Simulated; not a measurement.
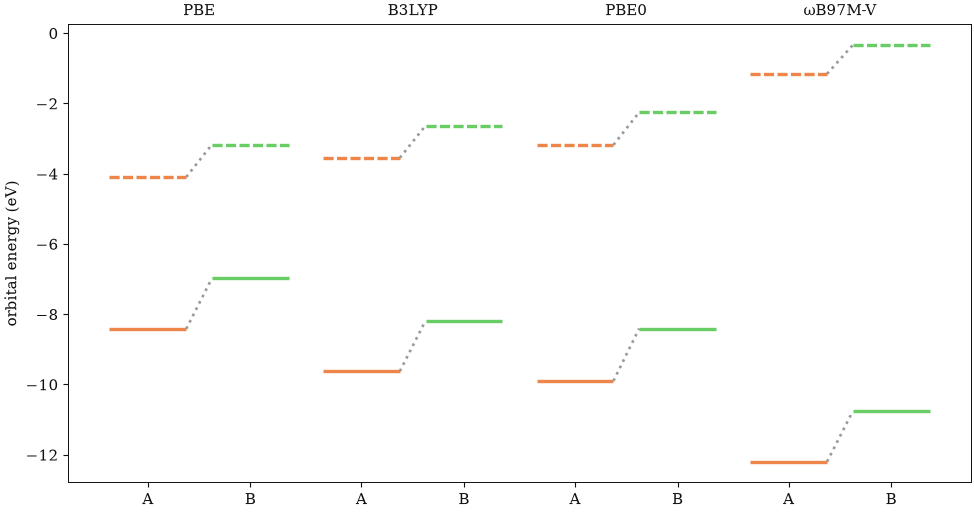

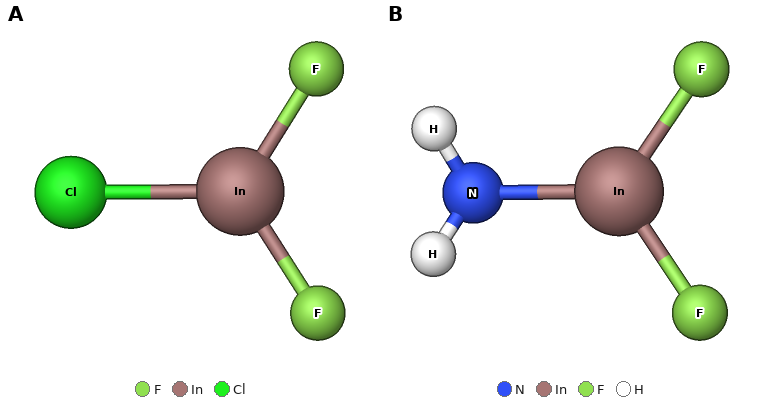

One change: A, InClF₂ (SMILES [F][In]([F])[Cl]), becomes B, InNH₂F₂ (SMILES [NH2][In]([F])[F]). Cl on In is replaced by NH₂. HOMO (solid) and LUMO (dashed) computed in def2-TZVPP at PBE0-D4/def2-TZVP geometries, both minima by their frequencies, gas phase.

Q: What does the change do to HOMO and LUMO?

A: PBE: the HOMO rises by 1.44 eV, the LUMO rises by 0.92 eV, and the separation goes from 4.32 to 3.80 eV. B3LYP: the HOMO rises by 1.44 eV, the LUMO rises by 0.92 eV, and the separation goes from 6.07 to 5.55 eV. PBE0: the HOMO rises by 1.49 eV, the LUMO rises by 0.93 eV, and the separation goes from 6.72 to 6.16 eV. ωB97M-V: the HOMO rises by 1.43 eV, the LUMO rises by 0.82 eV, and the separation goes from 11.04 to 10.43 eV.

Q: Do the functionals agree on the effect?

A: They agree on the direction for both levels; the HOMO shift lies between 1.43 and 1.49 eV and the LUMO shift between 0.82 and 0.93 eV, while the separations themselves differ by up to 6.7 eV between functionals.

Note: core potentials past krypton; spin-orbit coupling is left out, and with In it can shift these values.
